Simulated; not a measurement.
Run report: BN$_{2}$H$_{6}$O, molecular dynamics (part 1 of 3)

BN$_{2}$H$_{6}$O, multiplicity 2, computed with UKS BHLYP/def2-mTZVP.

It belongs to a series of runs on one base structure; here: dynamics from the highest image of the converged band. Figures and captions count atoms from 1; the log counts them from 0 in places.

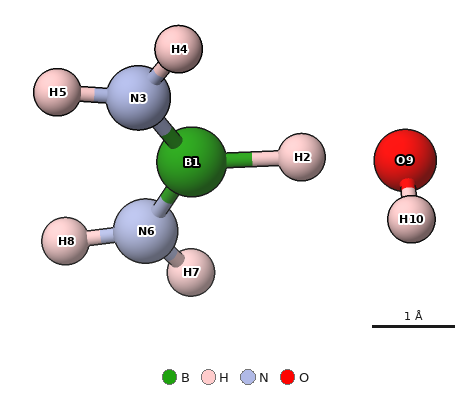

**Figure 1.** The starting structure (ball-and-stick view, seen at a tilt; atoms are numbered from 1 in the order of the input).

Input
```yaml
crystal:
  periodic: [false, false, false]
  atoms:
    - { symbol: B, position_ang: [-0.046658, -0.107836, -0.075714] }
    - { symbol: H, position_ang: [-0.139457, -0.618896, 1.171192] }
    - { symbol: "N", position_ang: [1.238607, -0.011681, -0.606454] }
    - { symbol: H, position_ang: [2.041434, -0.333786, -0.107649] }
    - { symbol: H, position_ang: [1.449856, 0.327169, -1.5249] }
    - { symbol: "N", position_ang: [-1.247456, 0.272512, -0.67257] }
    - { symbol: H, position_ang: [-2.127314, 0.141281, -0.219] }
    - { symbol: H, position_ang: [-1.328282, 0.644714, -1.598818] }
    - { symbol: O, position_ang: [-0.221177, -0.988913, 2.392847] }
    - { symbol: H, position_ang: [-0.133952, -0.125664, 2.808165] }
magnetization:
  spin_polarized: true
  initial_magnetization: 1
basis:
  gaussian: { orbitals: def2-mTZVP }
hamiltonian:
  xc: { name: BHLYP }
md:
  timestep: 0.5
  n_steps: 200
  ensemble: nve
  temperature: 100.0
  initial_velocities: maxwell_boltzmann
  seed: 8923
```

Hardware: 4 threads of Arm Neoverse V2, 24 GiB of memory available, shared host.

Launched with:
```bash
dft run input.yaml --threads 4 --pin off --max-ram 5120MiB --backend cpu --events-out ev --progress --plain --runs-dir out
```

Log
```
Engine: dft, aarch64-unknown-linux-gnu
Functional definition: BHLYP
  parameter a = 0.5
  exchange = (1 - a)*b88_x + a*exact_x
  correlation = lyp_c
978 factors; integrals over basis functions are off by at most 5.2e-4 eV
mean field evaluation 1: about -5789.5738 eV, gradient 5.2e1 eV
mean field evaluation 2: about -5788.1674 eV, gradient 5.6e1 eV
mean field evaluation 4: about -5799.3990 eV, gradient 3.0e0 eV
mean field evaluation 8: about -5799.5319 eV, gradient 2.8e-1 eV
mean field evaluation 16: about -5799.5335 eV, gradient 7.4e-4 eV
mean field -5799.53348461 eV, -213.1289244943 hartree, gradient 1.8e-5 eV, S^2 0.762692; 0 other end points of the search recorded, 0 dependent functions left out
the calculation of the forces begins
reference -5799.53365057 eV, -213.1289305934 hartree; 17, 16 occupied and 82, 83 virtual orbitals, 978 factors
md step     0: t =     0.00 fs  T =   100.0 K  F+E_penalty+E_count = -5799.53348461 eV  E_kin = 0.103408 eV  conserved = -5799.43007661 eV  (36 SCF iters)
these checks for a lower state are left out or cut short: starts, cluster_reference, orbital_swaps, neighbouring_geometries, increment
978 factors; integrals over basis functions are off by at most 5.2e-4 eV
mean field -5799.52830163 eV, -213.1287340236 hartree, gradient 2.0e-5 eV, S^2 0.762706; 0 other end points of the search recorded, 0 dependent functions left out
the calculation of the forces begins
reference -5799.52846759 eV, -213.1287401223 hartree; 17, 16 occupied and 82, 83 virtual orbitals, 978 factors
md step     1: t =     0.50 fs  T =    95.1 K  F+E_penalty+E_count = -5799.52830163 eV  E_kin = 0.098342 eV  conserved = -5799.42995957 eV  (36 SCF iters)
[... from here on the SCF iterations and repeated set-up lines of each step are left out, up to the last step ...]
md step     2: t =     1.00 fs  T =    82.4 K  F+E_penalty+E_count = -5799.51481182 eV  E_kin = 0.085214 eV  conserved = -5799.42959785 eV  (35 SCF iters)
md step     3: t =     1.50 fs  T =    67.2 K  F+E_penalty+E_count = -5799.49869358 eV  E_kin = 0.069531 eV  conserved = -5799.42916253 eV  (36 SCF iters)
md step     4: t =     2.00 fs  T =    55.9 K  F+E_penalty+E_count = -5799.48668005 eV  E_kin = 0.057791 eV  conserved = -5799.42888922 eV  (35 SCF iters)
md step     5: t =     2.50 fs  T =    52.3 K  F+E_penalty+E_count = -5799.48297969 eV  E_kin = 0.054051 eV  conserved = -5799.42892820 eV  (36 SCF iters)
md step     6: t =     3.00 fs  T =    55.9 K  F+E_penalty+E_count = -5799.48701765 eV  E_kin = 0.057781 eV  conserved = -5799.42923683 eV  (36 SCF iters)
md step     7: t =     3.50 fs  T =    62.3 K  F+E_penalty+E_count = -5799.49406198 eV  E_kin = 0.064445 eV  conserved = -5799.42961659 eV  (35 SCF iters)
md step     8: t =     4.00 fs  T =    66.1 K  F+E_penalty+E_count = -5799.49820795 eV  E_kin = 0.068353 eV  conserved = -5799.42985505 eV  (35 SCF iters)
md step     9: t =     4.50 fs  T =    63.6 K  F+E_penalty+E_count = -5799.49564453 eV  E_kin = 0.065800 eV  conserved = -5799.42984478 eV  (35 SCF iters)
md step    10: t =     5.00 fs  T =    54.9 K  F+E_penalty+E_count = -5799.48638770 eV  E_kin = 0.056778 eV  conserved = -5799.42961019 eV  (35 SCF iters)
md step    11: t =     5.50 fs  T =    43.2 K  F+E_penalty+E_count = -5799.47397582 eV  E_kin = 0.044707 eV  conserved = -5799.42926911 eV  (33 SCF iters)
md step    12: t =     6.00 fs  T =    33.5 K  F+E_penalty+E_count = -5799.46366474 eV  E_kin = 0.034693 eV  conserved = -5799.42897220 eV  (33 SCF iters)
md step    13: t =     6.50 fs  T =    30.2 K  F+E_penalty+E_count = -5799.46006605 eV  E_kin = 0.031223 eV  conserved = -5799.42884343 eV  (35 SCF iters)
md step    14: t =     7.00 fs  T =    35.1 K  F+E_penalty+E_count = -5799.46518990 eV  E_kin = 0.036256 eV  conserved = -5799.42893371 eV  (34 SCF iters)
md step    15: t =     7.50 fs  T =    46.8 K  F+E_penalty+E_count = -5799.47763042 eV  E_kin = 0.048425 eV  conserved = -5799.42920510 eV  (35 SCF iters)
md step    16: t =     8.00 fs  T =    61.5 K  F+E_penalty+E_count = -5799.49315417 eV  E_kin = 0.063604 eV  conserved = -5799.42954972 eV  (36 SCF iters)
md step    17: t =     8.50 fs  T =    74.0 K  F+E_penalty+E_count = -5799.50640233 eV  E_kin = 0.076572 eV  conserved = -5799.42983007 eV  (36 SCF iters)
md step    18: t =     9.00 fs  T =    80.4 K  F+E_penalty+E_count = -5799.51307198 eV  E_kin = 0.083149 eV  conserved = -5799.42992249 eV  (36 SCF iters)
md step    19: t =     9.50 fs  T =    79.4 K  F+E_penalty+E_count = -5799.51184972 eV  E_kin = 0.082086 eV  conserved = -5799.42976388 eV  (36 SCF iters)
md step    20: t =    10.00 fs  T =    73.4 K  F+E_penalty+E_count = -5799.50534019 eV  E_kin = 0.075943 eV  conserved = -5799.42939729 eV  (38 SCF iters)
md step    21: t =    10.50 fs  T =    68.0 K  F+E_penalty+E_count = -5799.49931565 eV  E_kin = 0.070332 eV  conserved = -5799.42898319 eV  (35 SCF iters)
md step    22: t =    11.00 fs  T =    69.1 K  F+E_penalty+E_count = -5799.50020318 eV  E_kin = 0.071473 eV  conserved = -5799.42872978 eV  (35 SCF iters)
md step    23: t =    11.50 fs  T =    80.4 K  F+E_penalty+E_count = -5799.51193191 eV  E_kin = 0.083175 eV  conserved = -5799.42875722 eV  (34 SCF iters)
md step    24: t =    12.00 fs  T =   101.7 K  F+E_penalty+E_count = -5799.53415313 eV  E_kin = 0.105147 eV  conserved = -5799.42900606 eV  (34 SCF iters)
md step    25: t =    12.50 fs  T =   129.5 K  F+E_penalty+E_count = -5799.56315120 eV  E_kin = 0.133864 eV  conserved = -5799.42928693 eV  (38 SCF iters)
md step    26: t =    13.00 fs  T =   159.8 K  F+E_penalty+E_count = -5799.59472028 eV  E_kin = 0.165286 eV  conserved = -5799.42943393 eV  (38 SCF iters)
md step    27: t =    13.50 fs  T =   190.8 K  F+E_penalty+E_count = -5799.62675550 eV  E_kin = 0.197314 eV  conserved = -5799.42944116 eV  (38 SCF iters)
md step    28: t =    14.00 fs  T =   222.4 K  F+E_penalty+E_count = -5799.65951387 eV  E_kin = 0.230013 eV  conserved = -5799.42950065 eV  (38 SCF iters)
md step    29: t =    14.50 fs  T =   254.3 K  F+E_penalty+E_count = -5799.69294385 eV  E_kin = 0.263016 eV  conserved = -5799.42992832 eV  (36 SCF iters)
md step    30: t =    15.00 fs  T =   281.7 K  F+E_penalty+E_count = -5799.72226329 eV  E_kin = 0.291307 eV  conserved = -5799.43095598 eV  (36 SCF iters)
md step    31: t =    15.50 fs  T =   292.7 K  F+E_penalty+E_count = -5799.73501960 eV  E_kin = 0.302647 eV  conserved = -5799.43237306 eV  (36 SCF iters)
md step    32: t =    16.00 fs  T =   272.4 K  F+E_penalty+E_count = -5799.71490678 eV  E_kin = 0.281722 eV  conserved = -5799.43318447 eV  (36 SCF iters)
md step    33: t =    16.50 fs  T =   217.2 K  F+E_penalty+E_count = -5799.65656577 eV  E_kin = 0.224602 eV  conserved = -5799.43196353 eV  (35 SCF iters)
md step    34: t =    17.00 fs  T =   150.7 K  F+E_penalty+E_count = -5799.58449753 eV  E_kin = 0.155820 eV  conserved = -5799.42867709 eV  (37 SCF iters)
md step    35: t =    17.50 fs  T =   119.6 K  F+E_penalty+E_count = -5799.54996609 eV  E_kin = 0.123716 eV  conserved = -5799.42624962 eV  (37 SCF iters)
md step    36: t =    18.00 fs  T =   155.5 K  F+E_penalty+E_count = -5799.58839891 eV  E_kin = 0.160762 eV  conserved = -5799.42763672 eV  (37 SCF iters)
md step    37: t =    18.50 fs  T =   240.0 K  F+E_penalty+E_count = -5799.67951851 eV  E_kin = 0.248154 eV  conserved = -5799.43136424 eV  (37 SCF iters)
md step    38: t =    19.00 fs  T =   322.5 K  F+E_penalty+E_count = -5799.76725123 eV  E_kin = 0.333494 eV  conserved = -5799.43375756 eV  (37 SCF iters)
md step    39: t =    19.50 fs  T =   365.1 K  F+E_penalty+E_count = -5799.81118056 eV  E_kin = 0.377566 eV  conserved = -5799.43361478 eV  (36 SCF iters)
md step    40: t =    20.00 fs  T =   362.4 K  F+E_penalty+E_count = -5799.80688985 eV  E_kin = 0.374749 eV  conserved = -5799.43214086 eV  (36 SCF iters)
md step    41: t =    20.50 fs  T =   329.4 K  F+E_penalty+E_count = -5799.77135155 eV  E_kin = 0.340645 eV  conserved = -5799.43070681 eV  (32 SCF iters)
md step    42: t =    21.00 fs  T =   283.7 K  F+E_penalty+E_count = -5799.72322887 eV  E_kin = 0.293370 eV  conserved = -5799.42985882 eV  (37 SCF iters)
md step    43: t =    21.50 fs  T =   236.4 K  F+E_penalty+E_count = -5799.67398798 eV  E_kin = 0.244488 eV  conserved = -5799.42949988 eV  (38 SCF iters)
md step    44: t =    22.00 fs  T =   192.6 K  F+E_penalty+E_count = -5799.62852940 eV  E_kin = 0.199192 eV  conserved = -5799.42933719 eV  (38 SCF iters)
md step    45: t =    22.50 fs  T =   154.7 K  F+E_penalty+E_count = -5799.58910488 eV  E_kin = 0.159938 eV  conserved = -5799.42916678 eV  (38 SCF iters)
md step    46: t =    23.00 fs  T =   125.0 K  F+E_penalty+E_count = -5799.55822045 eV  E_kin = 0.129285 eV  conserved = -5799.42893559 eV  (32 SCF iters)
md step    47: t =    23.50 fs  T =   107.1 K  F+E_penalty+E_count = -5799.53940667 eV  E_kin = 0.110726 eV  conserved = -5799.42868048 eV  (32 SCF iters)
md step    48: t =    24.00 fs  T =   104.6 K  F+E_penalty+E_count = -5799.53663207 eV  E_kin = 0.108174 eV  conserved = -5799.42845771 eV  (31 SCF iters)
md step    49: t =    24.50 fs  T =   120.9 K  F+E_penalty+E_count = -5799.55338937 eV  E_kin = 0.125071 eV  conserved = -5799.42831860 eV  (32 SCF iters)
md step    50: t =    25.00 fs  T =   158.1 K  F+E_penalty+E_count = -5799.59185040 eV  E_kin = 0.163520 eV  conserved = -5799.42833071 eV  (32 SCF iters)
md step    51: t =    25.50 fs  T =   215.9 K  F+E_penalty+E_count = -5799.65183458 eV  E_kin = 0.223222 eV  conserved = -5799.42861292 eV  (38 SCF iters)
md step    52: t =    26.00 fs  T =   289.9 K  F+E_penalty+E_count = -5799.72911325 eV  E_kin = 0.299760 eV  conserved = -5799.42935338 eV  (37 SCF iters)
md step    53: t =    26.50 fs  T =   369.5 K  F+E_penalty+E_count = -5799.81287112 eV  E_kin = 0.382111 eV  conserved = -5799.43075978 eV  (37 SCF iters)
md step    54: t =    27.00 fs  T =   435.5 K  F+E_penalty+E_count = -5799.88322491 eV  E_kin = 0.450375 eV  conserved = -5799.43285017 eV  (37 SCF iters)
md step    55: t =    27.50 fs  T =   461.4 K  F+E_penalty+E_count = -5799.91209179 eV  E_kin = 0.477089 eV  conserved = -5799.43500318 eV  (36 SCF iters)
md step    56: t =    28.00 fs  T =   423.9 K  F+E_penalty+E_count = -5799.87387871 eV  E_kin = 0.438354 eV  conserved = -5799.43552497 eV  (36 SCF iters)
md step    57: t =    28.50 fs  T =   327.0 K  F+E_penalty+E_count = -5799.77063065 eV  E_kin = 0.338157 eV  conserved = -5799.43247403 eV  (36 SCF iters)
md step    58: t =    29.00 fs  T =   221.9 K  F+E_penalty+E_count = -5799.65639144 eV  E_kin = 0.229465 eV  conserved = -5799.42692598 eV  (37 SCF iters)
md step    59: t =    29.50 fs  T =   184.9 K  F+E_penalty+E_count = -5799.61562919 eV  E_kin = 0.191200 eV  conserved = -5799.42442944 eV  (29 SCF iters)
md step    60: t =    30.00 fs  T =   248.1 K  F+E_penalty+E_count = -5799.68459753 eV  E_kin = 0.256524 eV  conserved = -5799.42807309 eV  (32 SCF iters)
md step    61: t =    30.50 fs  T =   364.3 K  F+E_penalty+E_count = -5799.81016955 eV  E_kin = 0.376738 eV  conserved = -5799.43343174 eV  (37 SCF iters)
md step    62: t =    31.00 fs  T =   458.0 K  F+E_penalty+E_count = -5799.90925696 eV  E_kin = 0.473609 eV  conserved = -5799.43564786 eV  (36 SCF iters)
md step    63: t =    31.50 fs  T =   488.4 K  F+E_penalty+E_count = -5799.93963276 eV  E_kin = 0.504995 eV  conserved = -5799.43463813 eV  (36 SCF iters)
md step    64: t =    32.00 fs  T =   459.4 K  F+E_penalty+E_count = -5799.90750063 eV  E_kin = 0.475027 eV  conserved = -5799.43247330 eV  (36 SCF iters)
md step    65: t =    32.50 fs  T =   396.0 K  F+E_penalty+E_count = -5799.84007632 eV  E_kin = 0.409510 eV  conserved = -5799.43056614 eV  (37 SCF iters)
md step    66: t =    33.00 fs  T =   323.5 K  F+E_penalty+E_count = -5799.76388696 eV  E_kin = 0.334575 eV  conserved = -5799.42931158 eV  (37 SCF iters)
md step    67: t =    33.50 fs  T =   259.9 K  F+E_penalty+E_count = -5799.69732943 eV  E_kin = 0.268713 eV  conserved = -5799.42861667 eV  (37 SCF iters)
md step    68: t =    34.00 fs  T =   215.4 K  F+E_penalty+E_count = -5799.65100811 eV  E_kin = 0.222712 eV  conserved = -5799.42829642 eV  (31 SCF iters)
md step    69: t =    34.50 fs  T =   195.1 K  F+E_penalty+E_count = -5799.62999066 eV  E_kin = 0.201778 eV  conserved = -5799.42821267 eV  (32 SCF iters)
md step    70: t =    35.00 fs  T =   200.6 K  F+E_penalty+E_count = -5799.63567837 eV  E_kin = 0.207395 eV  conserved = -5799.42828351 eV  (30 SCF iters)
md step    71: t =    35.50 fs  T =   230.7 K  F+E_penalty+E_count = -5799.66698924 eV  E_kin = 0.238517 eV  conserved = -5799.42847201 eV  (31 SCF iters)
md step    72: t =    36.00 fs  T =   282.5 K  F+E_penalty+E_count = -5799.72095284 eV  E_kin = 0.292151 eV  conserved = -5799.42880210 eV  (37 SCF iters)
md step    73: t =    36.50 fs  T =   351.1 K  F+E_penalty+E_count = -5799.79245444 eV  E_kin = 0.363050 eV  conserved = -5799.42940439 eV  (37 SCF iters)
md step    74: t =    37.00 fs  T =   427.4 K  F+E_penalty+E_count = -5799.87249012 eV  E_kin = 0.441954 eV  conserved = -5799.43053579 eV  (37 SCF iters)
md step    75: t =    37.50 fs  T =   495.5 K  F+E_penalty+E_count = -5799.94481488 eV  E_kin = 0.512381 eV  conserved = -5799.43243407 eV  (37 SCF iters)
md step    76: t =    38.00 fs  T =   530.6 K  F+E_penalty+E_count = -5799.98348324 eV  E_kin = 0.548663 eV  conserved = -5799.43482059 eV  (36 SCF iters)
md step    77: t =    38.50 fs  T =   505.4 K  F+E_penalty+E_count = -5799.95879499 eV  E_kin = 0.522645 eV  conserved = -5799.43614995 eV  (37 SCF iters)
md step    78: t =    39.00 fs  T =   413.3 K  F+E_penalty+E_count = -5799.86124663 eV  E_kin = 0.427375 eV  conserved = -5799.43387132 eV  (37 SCF iters)
md step    79: t =    39.50 fs  T =   297.4 K  F+E_penalty+E_count = -5799.73544244 eV  E_kin = 0.307550 eV  conserved = -5799.42789220 eV  (32 SCF iters)
md step    80: t =    40.00 fs  T =   241.3 K  F+E_penalty+E_count = -5799.67353241 eV  E_kin = 0.249473 eV  conserved = -5799.42405915 eV  (37 SCF iters)
md step    81: t =    40.50 fs  T =   293.2 K  F+E_penalty+E_count = -5799.73064292 eV  E_kin = 0.303183 eV  conserved = -5799.42746036 eV  (37 SCF iters)
md step    82: t =    41.00 fs  T =   409.7 K  F+E_penalty+E_count = -5799.85748029 eV  E_kin = 0.423690 eV  conserved = -5799.43378982 eV  (36 SCF iters)
md step    83: t =    41.50 fs  T =   503.8 K  F+E_penalty+E_count = -5799.95753261 eV  E_kin = 0.520925 eV  conserved = -5799.43660760 eV  (36 SCF iters)
md step    84: t =    42.00 fs  T =   525.7 K  F+E_penalty+E_count = -5799.97892208 eV  E_kin = 0.543573 eV  conserved = -5799.43534950 eV  (36 SCF iters)
md step    85: t =    42.50 fs  T =   481.4 K  F+E_penalty+E_count = -5799.93039802 eV  E_kin = 0.497799 eV  conserved = -5799.43259889 eV  (36 SCF iters)
md step    86: t =    43.00 fs  T =   403.6 K  F+E_penalty+E_count = -5799.84756941 eV  E_kin = 0.417331 eV  conserved = -5799.43023793 eV  (36 SCF iters)
md step    87: t =    43.50 fs  T =   324.2 K  F+E_penalty+E_count = -5799.76404270 eV  E_kin = 0.335220 eV  conserved = -5799.42882265 eV  (38 SCF iters)
md step    88: t =    44.00 fs  T =   263.9 K  F+E_penalty+E_count = -5799.70106989 eV  E_kin = 0.272853 eV  conserved = -5799.42821714 eV  (37 SCF iters)
md step    89: t =    44.50 fs  T =   232.2 K  F+E_penalty+E_count = -5799.66824134 eV  E_kin = 0.240136 eV  conserved = -5799.42810570 eV  (31 SCF iters)
md step    90: t =    45.00 fs  T =   231.5 K  F+E_penalty+E_count = -5799.66762533 eV  E_kin = 0.239404 eV  conserved = -5799.42822154 eV  (31 SCF iters)
md step    91: t =    45.50 fs  T =   260.3 K  F+E_penalty+E_count = -5799.69759267 eV  E_kin = 0.269152 eV  conserved = -5799.42844088 eV  (32 SCF iters)
md step    92: t =    46.00 fs  T =   315.1 K  F+E_penalty+E_count = -5799.75466766 eV  E_kin = 0.325823 eV  conserved = -5799.42884440 eV  (37 SCF iters)
md step    93: t =    46.50 fs  T =   389.4 K  F+E_penalty+E_count = -5799.83242515 eV  E_kin = 0.402690 eV  conserved = -5799.42973560 eV  (37 SCF iters)
md step    94: t =    47.00 fs  T =   469.8 K  F+E_penalty+E_count = -5799.91730703 eV  E_kin = 0.485803 eV  conserved = -5799.43150360 eV  (37 SCF iters)
md step    95: t =    47.50 fs  T =   531.5 K  F+E_penalty+E_count = -5799.98374803 eV  E_kin = 0.549580 eV  conserved = -5799.43416772 eV  (37 SCF iters)
md step    96: t =    48.00 fs  T =   540.7 K  F+E_penalty+E_count = -5799.99571842 eV  E_kin = 0.559136 eV  conserved = -5799.43658220 eV  (36 SCF iters)
md step    97: t =    48.50 fs  T =   473.6 K  F+E_penalty+E_count = -5799.92576449 eV  E_kin = 0.489690 eV  conserved = -5799.43607452 eV  (32 SCF iters)
md step    98: t =    49.00 fs  T =   350.5 K  F+E_penalty+E_count = -5799.79322051 eV  E_kin = 0.362431 eV  conserved = -5799.43078952 eV  (36 SCF iters)
md step    99: t =    49.50 fs  T =   250.5 K  F+E_penalty+E_count = -5799.68370333 eV  E_kin = 0.259022 eV  conserved = -5799.42468097 eV  (37 SCF iters)
md step   100: t =    50.00 fs  T =   253.0 K  F+E_penalty+E_count = -5799.68680714 eV  E_kin = 0.261607 eV  conserved = -5799.42520054 eV  (29 SCF iters)
md step   101: t =    50.50 fs  T =   351.5 K  F+E_penalty+E_count = -5799.79506230 eV  E_kin = 0.363471 eV  conserved = -5799.43159087 eV  (36 SCF iters)
md step   102: t =    51.00 fs  T =   461.8 K  F+E_penalty+E_count = -5799.91380509 eV  E_kin = 0.477544 eV  conserved = -5799.43626139 eV  (36 SCF iters)
md step   103: t =    51.50 fs  T =   511.6 K  F+E_penalty+E_count = -5799.96528086 eV  E_kin = 0.529056 eV  conserved = -5799.43622491 eV  (36 SCF iters)
md step   104: t =    52.00 fs  T =   488.2 K  F+E_penalty+E_count = -5799.93852729 eV  E_kin = 0.504873 eV  conserved = -5799.43365388 eV  (36 SCF iters)
md step   105: t =    52.50 fs  T =   419.1 K  F+E_penalty+E_count = -5799.86443985 eV  E_kin = 0.433434 eV  conserved = -5799.43100579 eV  (37 SCF iters)
md step   106: t =    53.00 fs  T =   339.0 K  F+E_penalty+E_count = -5799.77980546 eV  E_kin = 0.350536 eV  conserved = -5799.42926915 eV  (37 SCF iters)
```

Timing: the BHLYP/def2-mTZVP dynamics run behind this (10 atoms in its input) took 4.8 min (wall time) on 4 threads of Arm Neoverse V2. The machine was shared with other jobs. The program was a development build.
